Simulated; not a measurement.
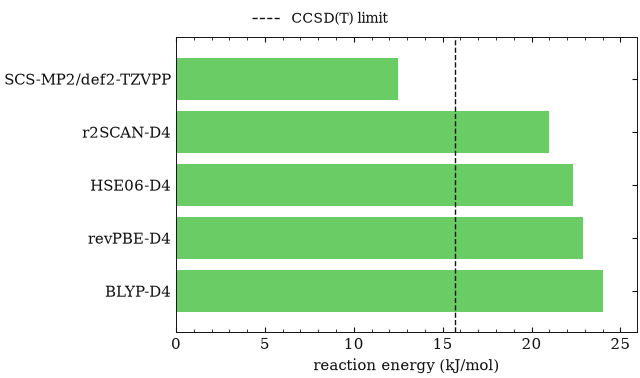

Electronic reaction energy of CH₄Cl₃NZr (C[NH][Zr]([Cl])([Cl])[Cl]) + GeH₃I ([GeH3][I]) → ZrICl₃ ([Cl][Zr]([Cl])([Cl])[I]) + CH₇GeN (C[NH][GeH3]) (SMILES in brackets) at several levels (functionals in def2-TZVPP unless a basis is named), isolated molecules at PBE0-D4 triple-zeta geometries, minima by their frequencies, no zero-point or thermal terms. The line is frozen-core CCSD(T) at the basis limit (MP2 extrapolated from triple and quadruple zeta, plus CCSD(T) less MP2 in a smaller set). The distance of SCS-MP2/def2-TZVPP to the limit includes basis error. Core potentials past Kr.

**Which level comes closest to the line (CCSD(T) limit), and which misses most?**

Closest SCS-MP2/def2-TZVPP (12.5 kJ/mol), against 15.7 kJ/mol; farthest BLYP-D4 (24.0 kJ/mol).

**What do zero-point energy and temperature add?**

Zero-point change 2.4 kJ/mol; at 298.15 K and 1 bar the CCSD(T) limit plus thermal terms gives an enthalpy of reaction of 17.3 and a free energy of 20.0 kJ/mol (harmonic PBE0-D4 modes, ideal gas).

Caveats: no scalar relativity up to krypton; outer-core shells are correlated without core-valence functions, which makes the correlated values less sure; spin-orbit coupling is left out, and with I it can shift these values.
